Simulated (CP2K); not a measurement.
# GFN2-xTB run of C3H8S (2-propanethiol)

Aim: the vertical ionisation energy of C3H8S (2-propanethiol) at GFN2-xTB, from 2 runs. 

The results are computed with CP2K 2026.2.

4 further runs of the same task are left out: 4 that didn't finish.

## Step 1: The structure to begin with

C3H8S: 12 atoms, total charge 0, spin state singlet. As SMILES, `CC(C)S`. The coordinates come from a PBE0-D4/def2-TZVP relaxation. This is one conformer, not always the lowest.

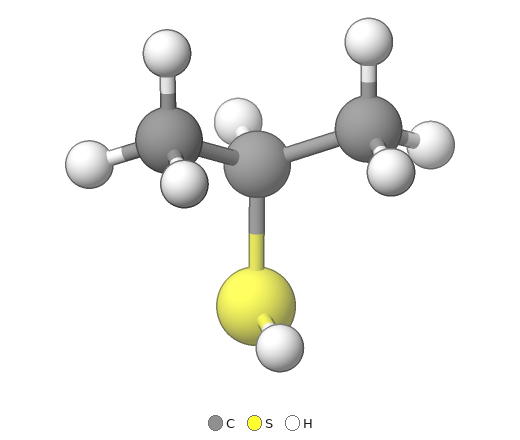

The structure, seen from a chosen angle (carbon grey, sulfur yellow, hydrogen white).

## Step 2: The energy at GFN2-xTB

Input file calc.inp:

```
&GLOBAL
   PROJECT calc
   RUN_TYPE ENERGY
   PRINT_LEVEL MEDIUM
&END GLOBAL

&FORCE_EVAL
   METHOD Quickstep
   &DFT
      &QS
         METHOD XTB
         EPS_DEFAULT 1.0E-10
         &XTB
            GFN_TYPE TBLITE
            &TBLITE
               METHOD GFN2
            &END TBLITE
            CHECK_ATOMIC_CHARGES F
         &END XTB
      &END QS
      &POISSON
         PERIODIC NONE
         POISSON_SOLVER ANALYTIC
      &END POISSON
      &SCF
         SCF_GUESS ATOMIC
         EPS_SCF 1.0E-07
         MAX_SCF 150
         ADDED_MOS 8
         &DIAGONALIZATION
            ALGORITHM STANDARD
         &END DIAGONALIZATION
         &MIXING
            METHOD DIRECT_P_MIXING
            ALPHA 0.4
         &END MIXING
         &SMEAR ON
            METHOD FERMI_DIRAC
            ELECTRONIC_TEMPERATURE [K] 300
         &END SMEAR
      &END SCF
      &PRINT
         &MOMENTS
            PERIODIC F
            REFERENCE COM
            MAX_MOMENT 1
         &END MOMENTS
         &MO ON
            ENERGIES T
            OCCUPATION_NUMBERS T
            NDIGITS 6
            &EACH
               QS_SCF 0
            &END EACH
            ADD_LAST NUMERIC
         &END MO
         &HIRSHFELD OFF
         &END HIRSHFELD
      &END PRINT
   &END DFT
   &SUBSYS
      &CELL
         ABC 15.2 15.7 15.3
         PERIODIC NONE
      &END CELL
      &COORD
         C      6.768350     8.761650     6.936900
         C      7.715750     7.596750     7.158300
         C      8.485950     7.719250     8.460200
         S      6.862850     5.992350     7.022100
         H      6.240350     8.669050     5.987400
         H      6.022450     8.807250     7.735500
         H      7.318650     9.707650     6.940100
         H      8.426450     7.551850     6.326100
         H      9.055750     8.653550     8.480700
         H      7.800750     7.728050     9.312600
         H      9.177550     6.886650     8.592200
         H      6.040850     6.170850     8.070600
      &END COORD
   &END SUBSYS
&END FORCE_EVAL
```

The run is started by

```sh
$ OMP_NUM_THREADS=1 cp2k.psmp calc.inp > calc.out
```

Standard output:

```text
CP2K| version string:                                       CP2K version 2026.2
[...]
 GLOBAL| Method name                                                        CP2K
[...]
 GLOBAL| Run type                                                         ENERGY
[...]
                             - Atoms:                                         12
[...]
                             - Spherical basis functions:                     29
[...]
 Number of electrons:                                                         26
[...]
  *** SCF run converged in    13 steps ***
[...]
  Fermi energy:                                                -0.23239061636031
[...]
 TB_DIPOLE| Moment [Debye]          0.08447637       1.52503720       0.94801004
 TB_DIPOLE| Derivative [a.u.]       0.00000000       0.00000000       0.00000000
[...]
 ENERGY| Total FORCE_EVAL ( QS ) energy [hartree]            -13.745869355576588
[...]
```

It took 0.26 s on 1 thread of Arm Neoverse V1, shared host.

## Step 3: The doublet cation, same level

Input file qs.inp:

```
&GLOBAL
  PROJECT_NAME qs
  RUN_TYPE ENERGY
  PRINT_LEVEL MEDIUM
&END
&FORCE_EVAL
  METHOD QS
  &DFT
    CHARGE 1
    MULTIPLICITY 2
    UNRESTRICTED_KOHN_SHAM T
    # Quickstep
    &QS
      METHOD XTB
      EPS_DEFAULT 1.0E-10
      &XTB
        GFN_TYPE TBLITE
        &TBLITE
          METHOD GFN2
        &END
        CHECK_ATOMIC_CHARGES F
      &END
    &END
    # isolated system
    &POISSON
      PERIODIC NONE
      POISSON_SOLVER ANALYTIC
    &END
    # SCF settings
    &SCF
      SCF_GUESS ATOMIC
      EPS_SCF 1.0E-07
      MAX_SCF 150
      ADDED_MOS 8
      &DIAGONALIZATION
        ALGORITHM STANDARD
      &END
      &MIXING
        METHOD DIRECT_P_MIXING
        ALPHA 0.4
      &END
      &SMEAR ON
        METHOD FERMI_DIRAC
        ELECTRONIC_TEMPERATURE [K] 300
        FIXED_MAGNETIC_MOMENT 1.0
      &END
    &END
    # extra output
    &PRINT
      &MOMENTS
        PERIODIC F
        REFERENCE COM
        MAX_MOMENT 1
      &END
      &MO ON
        ENERGIES T
        OCCUPATION_NUMBERS T
        NDIGITS 6
        &EACH
          QS_SCF 0
        &END
        ADD_LAST NUMERIC
      &END
      &HIRSHFELD OFF
      &END
    &END
  &END
  &SUBSYS
    &CELL
      ABC [angstrom] 15.2 15.7 15.3
      PERIODIC NONE
    &END
    &COORD
      C      6.768350     8.761650     6.936900
      C      7.715750     7.596750     7.158300
      C      8.485950     7.719250     8.460200
      S      6.862850     5.992350     7.022100
      H      6.240350     8.669050     5.987400
      H      6.022450     8.807250     7.735500
      H      7.318650     9.707650     6.940100
      H      8.426450     7.551850     6.326100
      H      9.055750     8.653550     8.480700
      H      7.800750     7.728050     9.312600
      H      9.177550     6.886650     8.592200
      H      6.040850     6.170850     8.070600
    &END
  &END
&END
```

The run is started by

```sh
$ OMP_NUM_THREADS=1 cp2k.psmp -i qs.inp > qs.out 2>&1
```

Standard output:

```text
CP2K| version string:                                       CP2K version 2026.2
[...]
 GLOBAL| Method name                                                        CP2K
[...]
 GLOBAL| Run type                                                         ENERGY
[...]
                             - Atoms:                                         12
[...]
                             - Spherical basis functions:                     29
[...]
 Number of electrons:                                                         13
[...]
  *** SCF run converged in    19 steps ***
[...]
  Fermi energy:                                                -0.54147708308869
[...]
 TB_DIPOLE| Moment [Debye]         -0.76478510      -0.38881695       0.59605310
 TB_DIPOLE| Derivative [a.u.]       0.00000000       0.00000000       0.00000000
[...]
 ENERGY| Total FORCE_EVAL ( QS ) energy [hartree]            -13.250159476965747
[...]
```

Wall time 0.32 s (1 thread of Arm Neoverse V1, shared host).

## Step 4: Results

Level: GFN2-xTB.

| quantity | value |
| --- | --- |
| singlet C3H8S: total energy | -13.74587 Eh |
| singlet C3H8S: dipole moment (from atomic charges alone) | 1.80 D |
| singlet C3H8S: HOMO energy | -10.00 eV |
| singlet C3H8S: LUMO energy | -5.43 eV |
| singlet C3H8S: HOMO–LUMO gap | 4.58 eV |
| doublet cation: total energy | -13.25016 Eh |
| doublet cation: HOMO energy (highest over α and β) | -17.11 eV |
| doublet cation: LUMO energy (lowest over α and β) | -16.74 eV |
| vertical ionisation energy (to the doublet cation) | 13.489 eV |

Removing an electron at fixed nuclei costs 13.49 eV (1301 kJ/mol). No empirical shift is applied, and without it xTB methods put this difference several eV too high. The dipole (singlet C3H8S) comes from point charges on the atoms alone, without atomic dipoles, so it is partial.
